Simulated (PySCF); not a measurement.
**NMR shielding calculation of C$_{7}$H$_{5}$FO$_{2}$**

- system: C$_{7}$H$_{5}$FO$_{2}$ (3-fluorobenzoic acid), SMILES O=C(O)c1cccc(F)c1
- method: GIAO CAM-B3LYP/6-31G* NMR shielding, non-relativistic, gas phase (PySCF 2.14.0)

The geometry comes from this level: GFN2-xTB. It belongs to a series of runs on one base structure; here: CAM-B3LYP/6-31G*; damp 0.1. Figures and captions count atoms from 1; the log counts them from 0 in places.

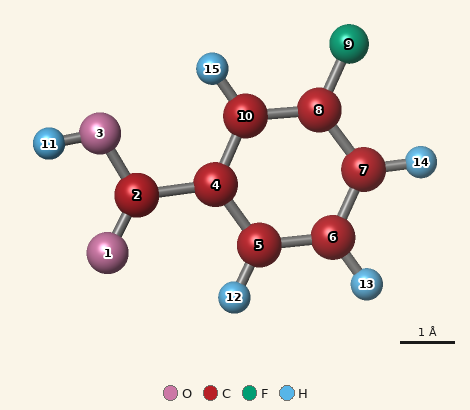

Figure 1. The structure (ball-and-stick view, seen on its broad side; atoms are numbered from 1 in the order of the input).

### Input
```
{"job": {"kind": "nmr", "xc": "CAM-B3LYP", "basis": "6-31G*", "pop": true, "scf": {"damp": 0.1}}, "charge": 0, "multiplicity": 1}
O      2.685067    -1.222956    -0.380507
C      2.079196    -0.200921    -0.179629
O      2.696931     0.980477    -0.042910
C      0.604425    -0.108976    -0.060197
C     -0.144841    -1.276955    -0.184910
C     -1.522504    -1.233432    -0.079881
C     -2.166180    -0.028184     0.148056
C     -1.405217     1.122682     0.268488
F     -2.030753     2.295377     0.489804
C     -0.027932     1.109475     0.168919
H      3.655778     0.862885    -0.130012
H      0.374793    -2.205893    -0.362055
H     -2.102006    -2.138357    -0.177187
H     -3.239771     0.031413     0.233544
H      0.538601     2.021356     0.266565
```

The first line tells a small driver script what to run in PySCF; the rest is the geometry in Å.

Run on 1 CPU thread, shared host.

Run as:
```bash
OMP_NUM_THREADS=1 python <driver script> task.json out
```

### The program's output
```
damping 0.10 in the first 6 cycles
final grid: 139336 points
cycle   1  E = -519.6007058002  dE =  2.326e+00  |g| = 1.062e+00  |ddm| = 4.225e+00
cycle   2  E = -519.5323816002  dE =  6.832e-02  |g| = 1.275e+00  |ddm| = 1.961e+00
cycle   3  E = -519.4501342291  dE =  8.225e-02  |g| = 1.431e+00  |ddm| = 2.030e+00
cycle   4  E = -519.0635159255  dE =  3.866e-01  |g| = 1.985e+00  |ddm| = 2.769e+00
cycle   5  E = -518.8286332640  dE =  2.349e-01  |g| = 2.272e+00  |ddm| = 3.319e+00
cycle   6  E = -514.3665143249  dE =  4.462e+00  |g| = 4.068e+00  |ddm| = 5.875e+00
cycle   7  E = -483.5977703404  dE =  3.077e+01  |g| = 9.209e+00  |ddm| = 1.879e+01
cycle   8  E = -518.3605124208  dE = -3.476e+01  |g| = 2.666e+00  |ddm| = 1.858e+01
cycle   9  E = -519.5192896084  dE = -1.159e+00  |g| = 1.001e+00  |ddm| = 2.382e+00
cycle  10  E = -519.7658097154  dE = -2.465e-01  |g| = 4.789e-01  |ddm| = 1.376e+00
cycle  11  E = -519.8159947238  dE = -5.019e-02  |g| = 1.608e-01  |ddm| = 5.492e-01
cycle  12  E = -519.8215308399  dE = -5.536e-03  |g| = 4.726e-02  |ddm| = 1.748e-01
cycle  13  E = -519.8220958708  dE = -5.650e-04  |g| = 1.798e-02  |ddm| = 5.987e-02
cycle  14  E = -519.8221691797  dE = -7.331e-05  |g| = 6.267e-03  |ddm| = 1.940e-02
cycle  15  E = -519.8221841588  dE = -1.498e-05  |g| = 2.288e-03  |ddm| = 1.187e-02
cycle  16  E = -519.8221875938  dE = -3.435e-06  |g| = 8.488e-04  |ddm| = 5.033e-03
cycle  17  E = -519.8221879581  dE = -3.642e-07  |g| = 3.153e-04  |ddm| = 1.443e-03
cycle  18  E = -519.8221880336  dE = -7.551e-08  |g| = 1.352e-04  |ddm| = 7.750e-04
cycle  19  E = -519.8221880437  dE = -1.015e-08  |g| = 6.153e-05  |ddm| = 3.094e-04
cycle  20  E = -519.8221880447  dE = -9.816e-10  |g| = 3.070e-05  |ddm| = 8.041e-05
converged SCF energy = -519.8221880447

GIAO shielding tensors (ppm)
atom      isotropic    diamagn.    paramagn.     s11        s22        s33       span
  0 O      -35.491     402.159    -437.651   -250.031   -168.636    312.194    562.226
  1 C       38.164     248.881    -210.717    -52.857     75.733     91.615    144.472
  2 O      162.736     390.375    -227.639     33.556    185.619    269.034    235.478
  3 C       68.256     253.649    -185.393    -18.788     54.853    168.702    187.490
  4 C       71.876     261.048    -189.172    -25.591     51.237    189.981    215.572
  5 C       69.986     258.372    -188.386    -26.128     51.917    184.169    210.298
  6 C       78.027     259.947    -181.920     -2.789     58.644    178.224    181.013
  7 C       36.339     251.410    -215.071    -42.279     48.936    102.361    144.640
  8 F      311.039     472.122    -161.083    235.552    319.160    378.406    142.854
  9 C       79.919     263.870    -183.950      5.565     56.106    178.087    172.522
 10 H       26.632      25.989       0.644     22.065     23.246     34.586     12.521
 11 H       24.287      32.043      -7.757     20.000     24.157     28.703      8.703
 12 H       24.882      29.016      -4.135     21.168     25.575     27.902      6.734
 13 H       25.245      28.315      -3.071     21.910     25.344     28.480      6.569
 14 H       24.633      32.054      -7.421     20.019     24.029     29.852      9.833
```

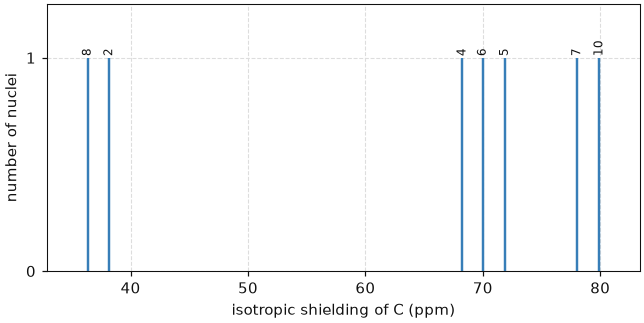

Figure 2. Isotropic shieldings of the carbon nuclei in this fixed geometry, labelled by atom number; shielding grows to the right, so chemical shift grows to the left. The least shielded is C8 (36.3 ppm), the most shielded C10 (79.9 ppm).

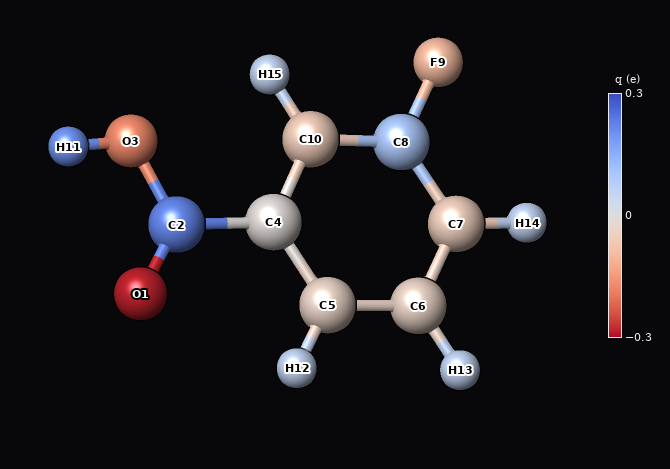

Figure 3. Hirshfeld charges, as the colour of each atom (ball-and-stick view, seen at a tilt; atoms are numbered from 1 in the order of the input). By element: O −0.28 to −0.17, C −0.05 to +0.21, F −0.09 and H +0.05 to +0.19 e.

### Key numbers

```json
{"quantity": "outcome", "value": "converged"}
{"quantity": "total energy", "value": "−519.822188 hartree"}
{"quantity": "HOMO", "value": "−8.41 eV"}
{"quantity": "LUMO", "value": "−0.15 eV"}
{"quantity": "dipole moment", "value": "0.45 D"}
{"quantity": "isotropic shielding, O", "value": "−35.5 to 162.7 ppm"}
{"quantity": "isotropic shielding, C", "value": "36.3 to 79.9 ppm"}
{"quantity": "isotropic shielding, F", "value": "311.0 ppm"}
{"quantity": "isotropic shielding, H", "value": "24.3 to 26.6 ppm"}
{"quantity": "wall time", "value": "2.1 min"}
{"quantity": "peak memory", "value": "0.91 GiB"}
```

Settings chosen away from the usual ones: CAM-B3LYP/6-31G*; damp 0.1.

Hardware: one thread of Intel Xeon at 2.5 GHz. The machine was shared with other jobs.
